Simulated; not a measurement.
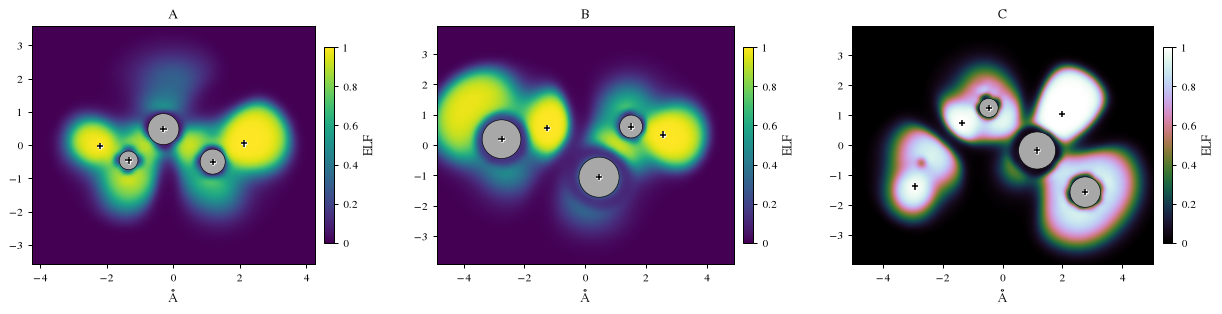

The ELF of 3 systems, each on a plane through atoms (crosses mark nuclei in the plane; grey discs cover the cores).

The calculation used an electronic-structure code, RKS PBE0-D4/def2-TZVPP.

System 1: CH₅Ga···AsH₃, the plane of atoms Ga1, C2 and H9. The reactant side of a reaction path; geometry: PBE0-D4/def2-TZVP.

```yaml
atoms:
  - { symbol: Ga, position_ang: [-0.9278, 0.4745, 0.1809] }
  - { symbol: C, position_ang: [0.3497, 1.6549, -0.7536] }
  - { symbol: H, position_ang: [-1.9661, -0.3778, -0.6398] }
  - { symbol: H, position_ang: [-1.0576, 0.5371, 1.7489] }
  - { symbol: H, position_ang: [0.9652, -0.9457, 0.0130] }
  - { symbol: As, position_ang: [0.9638, -2.3852, 0.5402] }
  - { symbol: H, position_ang: [1.2419, 1.8507, -0.1567] }
  - { symbol: H, position_ang: [0.6473, 1.2536, -1.7237] }
  - { symbol: H, position_ang: [-0.1428, 2.6167, -0.9331] }
  - { symbol: H, position_ang: [-0.3688, -2.6984, -0.1198] }
  - { symbol: H, position_ang: [0.2953, -1.9804, 1.8438] }
```

System 2: Cl₂H₂Si···NH₃···H₂O, the plane of atoms Cl3, Si1 and H5. The reactant side of a reaction path; geometry: PBE0-D4/def2-TZVP; a saddle point, not a minimum.

```xyz
12

Si   -1.2771   -0.6717   -0.2488
H    -0.6668   -1.2031    0.9876
Cl   -2.2749   -2.4647   -0.8102
Cl   -0.0090   -0.5309   -1.9177
H    -2.4681    0.2011   -0.2729
H     0.6987    0.9500    0.5476
N    -0.3000    1.1340    0.4113
H     2.8735   -0.5447    0.6989
O     2.4235    0.1254    0.1794
H    -0.3941    1.8890   -0.2596
H    -0.6998    1.4438    1.2910
H     2.0940   -0.3285   -0.6066
```

System 3: CH₇BO₂, the plane of atoms B1, O4 and H8. A transition-state structure; geometry: PBE0-D4/def2-TZVP.

| atom | x (Å) | y (Å) | z (Å) |
| --- | --- | --- | --- |
| B | 0.4648 | 0.0609 | -0.3117 |
| H | 0.9191 | -1.1446 | -0.6899 |
| O | 0.1087 | 0.6645 | -1.5330 |
| O | 1.3325 | 0.6521 | 0.6263 |
| H | 0.0450 | -1.1310 | -0.0942 |
| C | -0.9649 | -0.4078 | 0.6331 |
| H | -0.2764 | 1.5320 | -1.3899 |
| H | 2.1601 | 0.9110 | 0.2171 |
| H | -1.8207 | -0.7525 | 0.0532 |
| H | -1.1366 | 0.6227 | 0.9532 |
| H | -0.8317 | -1.0071 | 1.5358 |

Q: Match each panel to its system.

A: Panel A is system 3, CH₇BO₂: the plane holds B, O, C and H. B–O (1.41 Å): the ELF peaks at about 0.90 between the atoms (a shared but strongly polarised pair). Panel B is system 1, CH₅Ga···AsH₃: the plane holds Ga, C, H and As. Ga1···H5 (2.37 Å): the ELF dips to about 0.10 between them. Panel C is system 2, Cl₂H₂Si···NH₃···H₂O: the plane holds Si, Cl, H and N. Si1···N7 (2.16 Å): the ELF peaks at about 0.95 in the valence shell of N, 0.7 Å from its nucleus, and is about 0.75 at the midpoint.

Run times: 3 timed runs behind this (PBE0-D4/def2-TZVPP; inputs of 11 to 12 atoms) took 1.8 to 4.6 s of wall time each, on 4 to 8 threads of Arm Neoverse V1 or Intel Xeon at 2.5 GHz. Launch command of the longest: `dft run in.yaml --threads 8 --pin off --events-out ev --progress --plain --max-ram 19148MiB`. The hosts were shared, so the times are rough. The program was a development build.
